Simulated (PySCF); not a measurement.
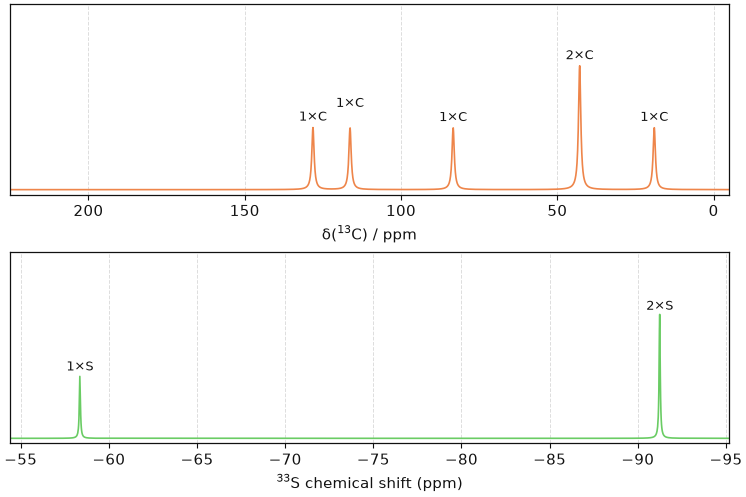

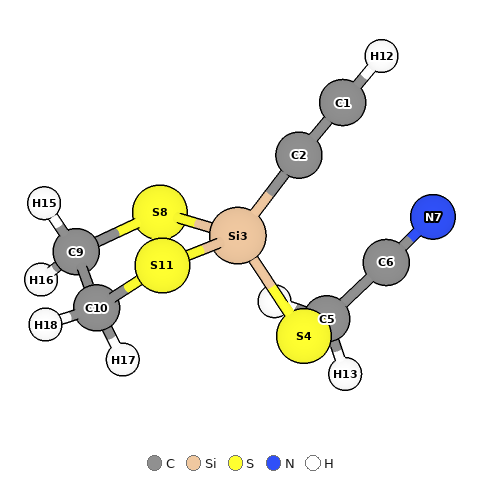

Spectrum and numbered structure of C₆H₇NS₃Si, SMILES C#C[Si]1(SCC#N)SCCS1. GIAO shifts, PBE0/pcSseg-1 (IEF-PCM dimethylsulfoxide) in PySCF 2.14.0, at a PBE0-D3(BJ)/def2-SVP geometry (no frequency check), against TMS for ¹³C and CS₂ for ³³S computed at the same level. fully decoupled, line heights follow the number of nuclei, widths are arbitrary (no quadrupolar broadening); values of one conformer, averaged over nuclei that symmetry, rotation about single bonds, ring flips or inversion at nitrogen exchange, these motions taken as fast; other conformers aren't averaged in.

> Assign the ¹³C signals to the numbered atoms.

```
δ (ppm)  nuclei    atoms
  128.2       1       C6
  116.3       1       C1
   83.3       1       C2
   42.9       2  C9, C10
   19.0       1       C5
```

> Which atoms give which ³³S line?

| δ (ppm) | nuclei | atoms |
| --- | --- | --- |
| −58.4 | 1 | S4 |
| −91.2 | 2 | S8, S11 |

The PBE0/pcSseg-1 NMR shielding run behind this (18 atoms in its input) needed 2.7 min (wall time) on one thread (processor not recorded).
